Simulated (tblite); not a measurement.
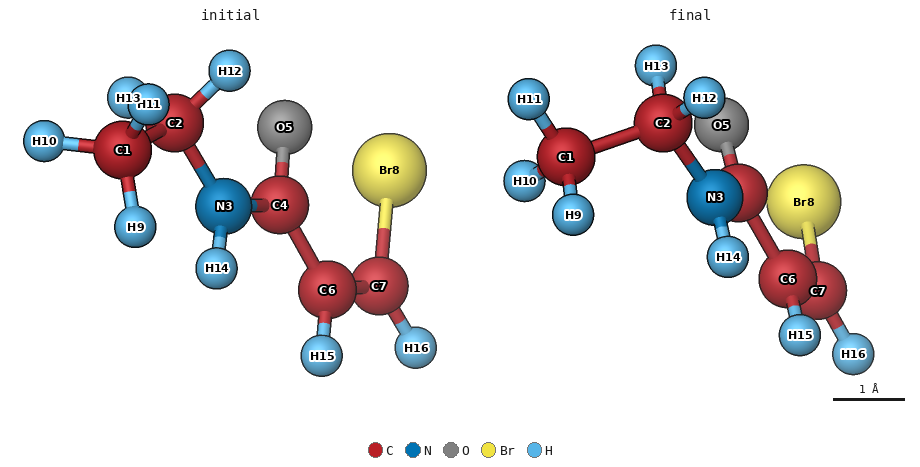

The structure of C5H8BrNO before (left) and after (right) a relaxation, at one scale.

The picture is a ball-and-stick view, seen from a free direction.

Level of theory: GFN2-xTB geometry optimisation, gas phase (tblite 0.8.0). 

Describe what moved and what it gained.

The atom that moves furthest after the best rigid fit is H11 (1.33 Å). By element the largest moves are H 1.33 Å, Br 0.93 Å, C 0.59 Å, N 0.51 Å, O 0.33 Å. Some distances before and after: O5–Br8 2.478 → 2.897 Å, C4–Br8 3.008 → 3.252 Å, N3–C4 1.415 → 1.356 Å, C4–O5 1.269 → 1.214 Å. Bond angles that change, for instance: C4–C6–C7 118.0° → 124.2°, N3–C4–C6 119.5° → 113.5°, Br8–C7–H16 118.3° → 112.6°. Groups turn about C2–N3 by about 60°, C1–C2 by about 60°. After 152 geometry steps the energy has fallen by 20.2 kcal/mol.

Cost: the GFN2-xTB geometry optimisation behind this (16 atoms in its input) took 1.1 s on one thread of Arm Neoverse V1, with a peak memory of 0.18 GiB. The host was shared with other jobs, which can slow a run.
